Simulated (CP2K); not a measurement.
# Si2H6O (disiloxane) at PBE/TZV2P-MOLOPT-PBE-GTH (core potential)

Aim: the energy change on altering one bond length of Si2H6O (disiloxane) at PBE/TZV2P-MOLOPT-PBE-GTH (core potential), from 2 runs. 

The results are computed with CP2K 2026.2.

### 1 The system as given

The species is Si2H6O (9 atoms), meant as a singlet with charge 0. SMILES: `[SiH3]O[SiH3]`. The shape is that of a PBE0-D4/def2-TZVP optimisation.

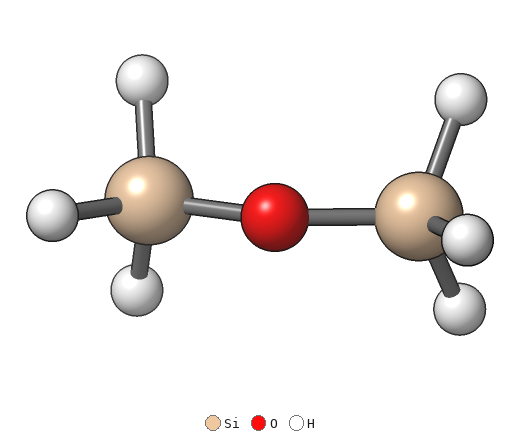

The structure, seen from a chosen angle (silicon light orange, oxygen red, hydrogen white).

### 2 A single-point energy at PBE/TZV2P-MOLOPT-PBE-GTH (core potential)

molecule.xyz reads:

```xyz
9

Si    -0.710290     1.052660    -0.919520
O      0.425550     0.090990    -0.245380
Si     0.775570    -1.038810     0.881750
H     -1.787270     0.226580    -1.525660
H     -0.060640     1.872420    -1.970220
H     -1.306170     1.942760     0.111330
H      2.224270    -1.343130     0.800010
H     -0.009310    -2.275600     0.628780
H      0.448290    -0.527870     2.238910
```

mol.inp reads:

```
&global
 project mol
 run_type ENERGY
 print_level MEDIUM
&end

&force_eval
 method QS
 &dft
  basis_set_file_name BASIS_MOLOPT_UZH
  potential_file_name POTENTIAL_UZH
  charge 0
  multiplicity 1
  &qs
   method GPW
   eps_default 1.0E-10
  &end
  # plane-wave cutoff in Ry
  &mgrid
   cutoff 400
   rel_cutoff 50
   ngrids 4
  &end
  &poisson
   periodic NONE
   poisson_solver MULTIPOLE
  &end
  # self-consistent field
  &scf
   scf_guess ATOMIC
   eps_scf 1.0E-06
   max_scf 100
   added_mos 5
   &diagonalization
    algorithm STANDARD
   &end
   &mixing
    method DIRECT_P_MIXING
    alpha 0.4
   &end
  &end
  &xc
   &xc_functional PBE
   &end
  &end
  # extra output
  &print
   &moments
    periodic F
    reference COM
    max_moment 1
   &end
   &mo ON
    energies T
    occupation_numbers T
    ndigits 6
    &each
     qs_scf 0
    &end
    add_last NUMERIC
   &end
   &hirshfeld OFF
   &end
  &end
 &end
 # atoms, cell and kinds
 &subsys
  &cell
   abc [angstrom] 11 11.2 11.2
   periodic NONE
  &end
  &topology
   coord_file_name molecule.xyz
   coord_file_format XYZ
   &center_coordinates
   &end
  &end
  &kind Si
   basis_set TZV2P-MOLOPT-PBE-GTH-q4
   potential GTH-PBE-q4
  &end
  &kind O
   basis_set TZV2P-MOLOPT-PBE-GTH-q6
   potential GTH-PBE-q6
  &end
  &kind H
   basis_set TZV2P-MOLOPT-PBE-GTH-q1
   potential GTH-PBE-q1
  &end
 &end
&end
```

On the command line:

```console
OMP_NUM_THREADS=1 cp2k.psmp mol.inp > mol.out
```

Standard output:

```text
CP2K| version string:                                       CP2K version 2026.2
 CP2K| Input file name                                                   mol.inp

 GLOBAL| Basis set file name                                    BASIS_MOLOPT_UZH
 GLOBAL| Potential file name                                       POTENTIAL_UZH
 GLOBAL| Coordinate file name                                       molecule.xyz
 GLOBAL| Method name                                                        CP2K
 GLOBAL| Project name                                                        mol
 GLOBAL| Run type                                                         ENERGY
 GLOBAL| FFT library                                                       FFTW3
 GLOBAL| Diagonalization library                                       ScaLAPACK
 GLOBAL| Global print level                                               MEDIUM
 GLOBAL| Total number of message passing processes                             1
 GLOBAL| Number of threads for this process                                    1
 GLOBAL| CPU model name                                                  UNKNOWN

 CELL| Volume [angstrom^3]:                                          1379.840000
 CELL| Vector a [angstrom]:      11.000     0.000     0.000   |a| =    11.000000
 CELL| Vector b [angstrom]:       0.000    11.200     0.000   |b| =    11.200000
 CELL| Vector c [angstrom]:       0.000     0.000    11.200   |c| =    11.200000
 CELL| Angle (b,c), alpha [degree]:                                    90.000000
 CELL| Angle (a,c), beta  [degree]:                                    90.000000
 CELL| Angle (a,b), gamma [degree]:                                    90.000000
 CELL| Numerically orthorhombic:                                             YES
 CELL| Periodicity                                                          NONE

 GENERATE|  Preliminary Number of Bonds generated:                             0
 GENERATE|  Achieved consistency in connectivity generation.

 PW_GRID| Information for grid number                                          1
 PW_GRID| Cutoff [a.u.]                                                     25.4
 PW_GRID| spherical cutoff:                                                   NO
 PW_GRID|   Bounds   1              0      49                Points:          50
 PW_GRID|   Bounds   2              0      49                Points:          50
 PW_GRID|   Bounds   3              0      49                Points:          50
 PW_GRID| Volume element (a.u.^3)  0.7449E-01     Volume (a.u.^3)      9311.6220
 PW_GRID| Grid span                                                    HALFSPACE

 DFT| Spin restricted Kohn-Sham (RKS) calculation                            RKS
 DFT| Multiplicity                                                             1
 DFT| Number of spin states                                                    1
 DFT| Charge                                                                   0
 DFT| Self-interaction correction (SIC)                                       NO
 DFT| Cutoffs: density                                              1.000000E-10
 DFT|          gradient                                             1.000000E-10
 DFT|          tau                                                  1.000000E-10
 DFT|          cutoff_smoothing_range                               0.000000E+00
 DFT| XC density smoothing                                                  NONE
 DFT| XC derivatives                                                          PW

 FUNCTIONAL| PBE:

 QS| Method:                                                                 GPW
 QS| Density plane wave grid type                        NON-SPHERICAL FULLSPACE
 QS| Number of grid levels:                                                    4
 QS| Density cutoff [a.u.]:                                                200.0
 QS| Multi grid cutoff [a.u.]: 1) grid level                               200.0
 QS|                           2) grid level                                66.7
 QS|                           3) grid level                                22.2
 QS|                           4) grid level                                 7.4
 QS| Grid level progression factor:                                          3.0
 QS| Relative density cutoff [a.u.]:                                        25.0
 QS| Interaction thresholds: eps_pgf_orb:                                1.0E-05
 QS|                         eps_filter_matrix:                          0.0E+00
 QS|                         eps_core_charge:                            1.0E-12
 QS|                         eps_rho_gspace:                             1.0E-10
 QS|                         eps_rho_rspace:                             1.0E-10
 QS|                         eps_gvg_rspace:                             1.0E-05
 QS|                         eps_ppl:                                    1.0E-02
 QS|                         eps_ppnl:                                   1.0E-07

 ATOMIC KIND INFORMATION

  1. Atomic kind: Si                                    Number of atoms:       2

     Orbital Basis Set                                   TZV2P-MOLOPT-PBE-GTH-q4

       Number of orbital shell sets:                                           1
       Number of orbital shells:                                               9
       Number of primitive Cartesian functions:                                4
[... 126 lines left out ...]
 SCF WAVEFUNCTION OPTIMIZATION

  Step     Update method      Time    Convergence         Total energy    Change
  ------------------------------------------------------------------------------
  Decoupling Energy:                                               0.0000064762
     1 P_Mix/Diag. 0.40E+00    1.9     0.72747459       -26.9522416919 -2.70E+01
  Decoupling Energy:                                               0.0000035779
     2 P_Mix/Diag. 0.40E+00    2.0     0.41874353       -27.1706509908 -2.18E-01
  Decoupling Energy:                                               0.0000020907
     3 P_Mix/Diag. 0.40E+00    2.0     0.25041547       -27.2949449481 -1.24E-01
  Decoupling Energy:                                               0.0000021463
     4 P_Mix/Diag. 0.40E+00    2.0     0.14993020       -27.3675117174 -7.26E-02
  Decoupling Energy:                                               0.0000021233
     5 P_Mix/Diag. 0.40E+00    2.0     0.09009745       -27.4106074185 -4.31E-02
  Decoupling Energy:                                               0.0000022010
     6 DIIS/Diag.  0.26E-02    2.0     0.05424684       -27.4363851837 -2.58E-02
  Decoupling Energy:                                               0.0000022543
     7 DIIS/Diag.  0.50E-03    2.0     0.00135490       -27.4750439526 -3.87E-02
  Decoupling Energy:                                               0.0000022625
     8 DIIS/Diag.  0.33E-03    2.0     0.00109919       -27.4750444399 -4.87E-07
  Decoupling Energy:                                               0.0000022599
     9 DIIS/Diag.  0.34E-03    1.9     0.00088046       -27.4750444015  3.84E-08
  Decoupling Energy:                                               0.0000022564
    10 DIIS/Diag.  0.19E-03    2.0     0.00030925       -27.4750445281 -1.27E-07
  Decoupling Energy:                                               0.0000022595
    11 DIIS/Diag.  0.38E-05    2.0     0.00000303       -27.4750446033 -7.52E-08
  Decoupling Energy:                                               0.0000022594
    12 DIIS/Diag.  0.61E-05    2.0     0.00000161       -27.4750446033  2.10E-13
  Decoupling Energy:                                               0.0000022594
    13 DIIS/Diag.  0.54E-06    2.0     0.00000021       -27.4750446033 -1.07E-11

  *** SCF run converged in    13 steps ***

  Electronic density on regular grids:        -19.9999999994        0.0000000006
  Core density on regular grids:               19.9999999979       -0.0000000021
  Total charge density on r-space grids:       -0.0000000014
  Total charge density g-space grids:          -0.0000000014

  Overlap energy of the core charge distribution:               0.00000006864414
  Self energy of the core charge distribution:                -70.49628098791032
  Core Hamiltonian energy:                                     19.39969282937272
  Hartree energy:                                              31.71984857820295
  Exchange-correlation energy:                                 -8.09830509157834

  Total energy:                                               -27.47504460326886

 MO| EIGENVALUES AND OCCUPATION NUMBERS
 MO|
 MO|  Index      Eigenvalue [a.u.]        Eigenvalue [eV]             Occupation
 MO|      1              -0.917818             -24.975084               2.000000
 MO|      2              -0.543252             -14.782634               2.000000
 MO|      3              -0.458416             -12.474146               2.000000
[... 11 lines of this table left out ...]
 MO|     15               0.034302               0.933406               0.000000
 MO| Sum:                                                              20.000000
 MO| E(Fermi):           -0.269234 a.u.         -7.326236 eV
 MO| Band gap:            0.226438 a.u.          6.161702 eV

 !-----------------------------------------------------------------------------!
                     Mulliken Population Analysis

 #  Atom  Element  Kind  Atomic population                           Net charge
       1     Si       1          3.445262                              0.554738
       2     O        2          6.564433                             -0.564433
       3     Si       1          3.445334                              0.554666
[... 5 lines of this table left out ...]
       9     H        3          1.093092                             -0.093092
 # Total charge                             20.000000                  0.000000

 !-----------------------------------------------------------------------------!

 ELECTRIC/MAGNETIC MOMENTS
  Reference Point [Bohr]             10.17742360     10.93897067     10.21500841
  Charges
    Electronic=    -20.00000000    Core=    20.00000000    Total=    -0.00000000
  Dipoles are based on the traditional operator.
  Dipole moment [Debye]
    X= -0.2216529E+00 Y= -0.4885760E-01 Z=  0.1316717E+00  Total=      0.2624014

 ENERGY| Total FORCE_EVAL ( QS ) energy [hartree]            -27.475044603268863

 MEMORY| Estimated peak process memory [MiB]                                 966

 -------------------------------------------------------------------------------
 ----                             MULTIGRID INFO                            ----
 -------------------------------------------------------------------------------
 count for grid        1:          21132          cutoff [a.u.]          200.00
 count for grid        2:          15003          cutoff [a.u.]           66.67
 count for grid        3:          10709          cutoff [a.u.]           22.22
 count for grid        4:           3773          cutoff [a.u.]            7.41
 total gridlevel count  :          50617

 -------------------------------------------------------------------------------
 -                                                                             -
 -                                T I M I N G                                  -
 -                                                                             -
 -------------------------------------------------------------------------------
 SUBROUTINE                       CALLS  ASD         SELF TIME        TOTAL TIME
                                MAXIMUM       AVERAGE  MAXIMUM  AVERAGE  MAXIMUM
 CP2K                                 1  1.0    0.124    0.124   27.178   27.178
 qs_energies                          1  2.0    0.000    0.000   26.554   26.554
 scf_env_do_scf                       1  3.0    0.000    0.000   26.002   26.002
 scf_env_do_scf_inner_loop           13  4.0    0.001    0.001   26.002   26.002
 qs_ks_update_qs_env                 13  5.0    0.000    0.000   22.334   22.334
 rebuild_ks_matrix                   13  6.0    0.000    0.000   22.333   22.333
 qs_ks_build_kohn_sham_matrix        13  7.0    0.002    0.002   22.333   22.333
 qs_vxc_create                       13  8.0    0.000    0.000   17.814   17.814
 xc_vxc_pw_create                    13  9.0    0.149    0.149   17.813   17.813
 fft_wrap_pw1pw2                    227 10.3    0.004    0.004   15.072   15.072
 fft_wrap_pw1pw2_200                146 11.7    1.447    1.447   14.648   14.648
 xc_rho_set_and_dset_create          13 10.0    0.111    0.111   11.478   11.478
 xc_pw_derive                        78 11.0    0.001    0.001    8.409    8.409
 fft3d_s                            228 12.2    8.378    8.378    8.384    8.384
 xc_functional_eval                  13 11.0    0.000    0.000    7.849    7.849
 -------------------------------------------------------------------------------

 -------------------------------------------------------------------------------
```

Run time: 28 s. Hardware: 1 thread of Arm Neoverse V1, shared host; peak memory 0.98 GiB.

(Part 1 of 2 ends here.)
